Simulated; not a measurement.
# How bonds meet in 88B₂O₃–12MgO (mol %) glass

An 88B₂O₃–12MgO (mol %) glass at 2.10 g/cm³. The cell comes from a melt at 3000 K, run with Guillot and Sator's pair potential (2007) with the boron terms of Wang and co-workers (2018) and cooled to 300 K at 50 K/ps; the structure is a snapshot at 300 K.

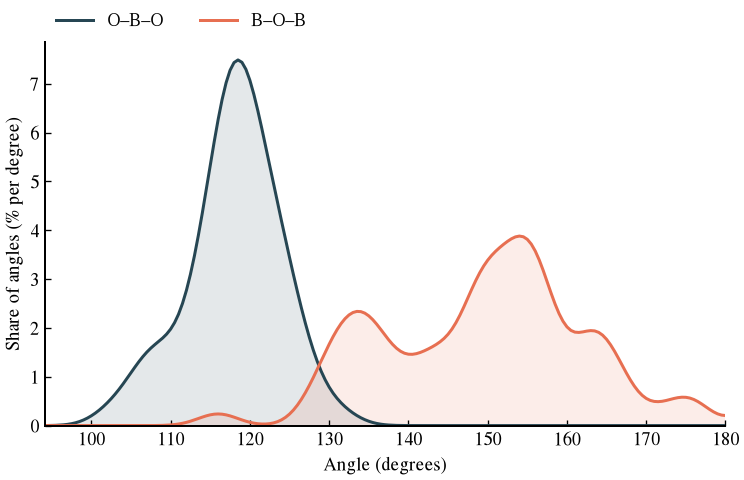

The O–B–O angles average 118.0° with a standard deviation of 5.6°; 40 of the 44 B atoms have three neighbours and 4 four, counted to 1.9 Å. The B–O–B angles average 149.4° with a standard deviation of 12.5°. Real B₂O₃ glass holds many flat rings of three boron atoms (boroxol rings); in this cell there are none. The curves are smoothed by 2.5°.

Unless a measurement is named, the values are calculated.

Measured cost: 9.3 s on 4 threads of Intel Xeon Platinum 8375C at 2.90GHz (Ice Lake), shared host (SCF, PBE, Mg3B44O69, 116 atoms, k-mesh 1×1×1, cutoff 420 eV).
